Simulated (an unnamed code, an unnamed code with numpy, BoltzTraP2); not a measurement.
# KCaI3 (invented, perovskite type): Seebeck coefficient, 900 K against p-type doping, fitted and tested on a withheld row

System: KCaI3 (invented, perovskite type), 1 K, 1 Ca and 3 I in the cell, space group Pm-3m. Cell as run: a = 6.054, b = 6.054, c = 6.054 Å, angles 90.0, 90.0, 90.0°, 5 atoms. From the study “KCaI3 (invented, perovskite type): band edges, effective masses and transport”.

Method: DFT PBEsol, scalar-relativistic, plane waves, PAW (unnamed code). Settings shared by all rows: cutoff 420 eV. The valence top is 3-fold degenerate, so holes have several branches whose masses depend on direction. Spin–orbit coupling, left out here, would split a branch off, which lowers the hole density of states and the p-type Seebeck coefficient. Semilocal functionals usually give gaps that are too small, and light masses that are too light along with them. Spin–orbit coupling is left out, which can shift and split bands of the heavier elements. The structure was built on a prototype and is not known to exist; its stability against other structures was not tested.

Boltzmann transport in rigid bands with a constant relaxation time, without phonon drag. Mean of the diagonal.

Computed values, one withheld:

```
p-type doping (cm⁻³)  Seebeck coefficient, 900 K (μV/K)
            1.000e17                                  ?
            1.000e18                              779.6
            3.000e18                              684.9
            1.000e19                              581.2
            3.000e19                              486.5
            1.000e20                              382.8
            3.000e20                              288.3
            1.000e21                              185.6
```

Q: What Seebeck coefficient, 900 K should the row at p-type doping = 1.000e17 cm⁻³ hold? Fit a suitable law to the other rows.

**Law.** For a non-degenerate semiconductor the Seebeck coefficient moves by (k/e) ln 10 = 198 μV/K for each decade of carriers, a straight line in log10 n. Only rows with |S| over 200 μV/K (a picked bound, near the onset of degeneracy) and past any maximum of |S| are used. In symbols, S = c0 + c1 log10 n, with Seebeck coefficient, 900 K in μV/K.

**Fit.** Least squares on 6 rows: the means are 19.2385 for log10 n and 533.883 for the value; the sums about the means are Sxx = 4.34129 and Sxy = -861.11. So c1 = Sxy/Sxx = -198.353 and c0 = 533.883 − c1 × 19.2385 = 4349.9.

```
p-type doping (cm⁻³)  log10 n  computed     fit  computed − fit
            1.000e18       18     779.6  779.55            0.05
            3.000e18   18.477     684.9  684.93           -0.03
            1.000e19       19     581.2  581.19            0.01
            3.000e19   19.477     486.5  486.58           -0.08
            1.000e20       20     382.8  382.84           -0.04
            3.000e20   20.477     288.3  288.23            0.07
```

The slope is -198 μV/K a decade, 100 % of the non-degenerate 198.

**Prediction.** At p-type doping = 1.000e17 cm⁻³, log10 n = 17, so the law predicts 977.90 μV/K. The computed value is 978.0 μV/K, 0.10 above the prediction (under 0.1 % of it). The row lies beyond the fitted rows, so this is an extrapolation. The miss is 1.9 times the rms residual of the fit, 0.05.

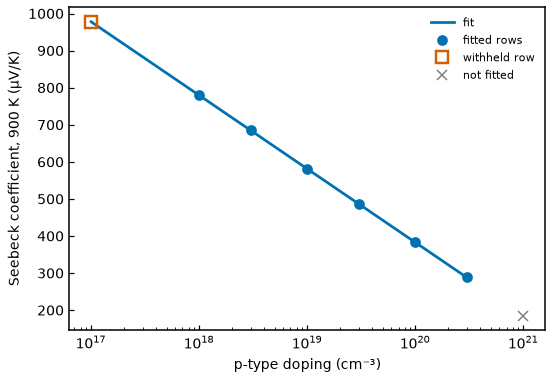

The rows, the fitted law and the withheld row.

Measured cost of this study's runs, whether or not they are used above (unnamed code, PBEsol, KCaI3, 5 atoms, k-mesh 4×4×4, cutoff 420 eV), all on 4 threads of AMD EPYC 9R45 (Zen 5), shared host:

| run | dense mesh | runs | wall time |
| --- | --- | --- | --- |
| SCF | – | 1 | 0.74 s |
| cell relaxation | – | 3 | 1.4 to 4 s each |
| SCF, dense-mesh levels and bands, from a saved state | 8×8×8 | 1 | 2.4 s |
| SCF and states at listed k-points, from a saved state | – | 1 | 6.5 s |

[Launcher and loader lines and one remark on files are left out of these logs.]

[Logs are printed without paths, hosts, clocks, repeated set-up lines and the standing remarks that a program may print on its own settings, such as how far it seeks lower states.]

[Hosts, paths, dates, database ids (printed as entryN), source tags and the programs' standing remarks are cut or masked in the printed files.]
